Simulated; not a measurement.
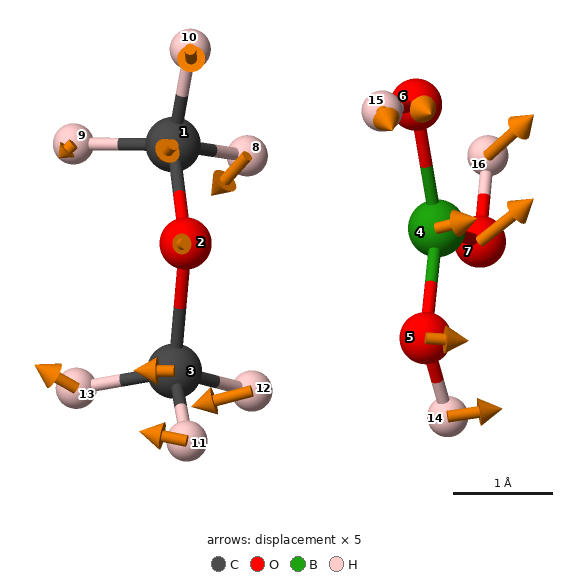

A relaxation of C2H9BO4. The starting structure is drawn; orange arrows show the displacements, 5 times their true length. The two geometries are superimposed by the best rigid fit.

Style: ball-and-stick. Shown at a tilt.

The start comes from PBE-D4/def2-SVP.

These are results of an electronic-structure code, RKS PBE0-D4/def2-TZVP, not measurements.

Input file:
```yaml
crystal:
  periodic: [false, false, false]
  atoms:
    - {symbol: C, position_ang: [1.085270, 0.497246, 1.329430]}
    - {symbol: O, position_ang: [1.059969, 0.099327, -0.019766]}
    - {symbol: C, position_ang: [1.220225, -1.289309, -0.188122]}
    - {symbol: B, position_ang: [-1.464317, 0.543848, -0.773587]}
    - {symbol: O, position_ang: [-1.250519, -0.032184, -2.007589]}
    - {symbol: O, position_ang: [-1.297335, 1.899257, -0.593146]}
    - {symbol: O, position_ang: [-1.954247, -0.228686, 0.262519]}
    - {symbol: H, position_ang: [0.300721, -0.023717, 1.931024]}
    - {symbol: H, position_ang: [2.075124, 0.296921, 1.808353]}
    - {symbol: H, position_ang: [0.882224, 1.585165, 1.354325]}
    - {symbol: H, position_ang: [1.171809, -1.496791, -1.274531]}
    - {symbol: H, position_ang: [0.408742, -1.862047, 0.323267]}
    - {symbol: H, position_ang: [2.203202, -1.649289, 0.203620]}
    - {symbol: H, position_ang: [-1.454884, -0.982657, -1.973187]}
    - {symbol: H, position_ang: [-0.906165, 2.298676, -1.389466]}
    - {symbol: H, position_ang: [-2.102720, 0.321541, 1.051054]}
basis:
  gaussian: {orbitals: def2-TZVP}
hamiltonian: {xc: pbe0, dispersion: d4}
relax: {f_tol: 0.005, max_steps: 150}
```

Run as
```bash
dft run in.yaml --threads 4 --pin off --events-out ev --progress --plain --max-ram 11315MiB
```

Q: What did the optimiser do to the structure, and how much energy did it gain?

A: The atom that moves furthest after the best rigid fit is O7 (0.15 Å). Largest moves by element: O 0.15 Å, H 0.15 Å, B 0.10 Å, C 0.08 Å. Near-neighbour distances that change, for instance: C1–H8 1.118 → 1.099 Å, C1–H10 1.107 → 1.090 Å, O5–H14 0.973 → 0.959 Å, B4–O5 1.379 → 1.368 Å. The energy falls by 6.65 kJ/mol in 10 geometry steps. The largest force component goes from 0.68 to 0.0045 eV/Å. The forces were under the threshold at step 5 (counted from 0), but the run went on from there.

Limits of the set-up: the start holds two separate molecules, 2.6 Å apart at their closest, whose relative position is a soft coordinate.

Time and hardware: the PBE0-D4/def2-TZVP relaxation behind this (16 atoms in its input) took 35 s of wall time on 4 threads of Intel Xeon 6975P-C. The host was shared with other jobs. The program was a development build.
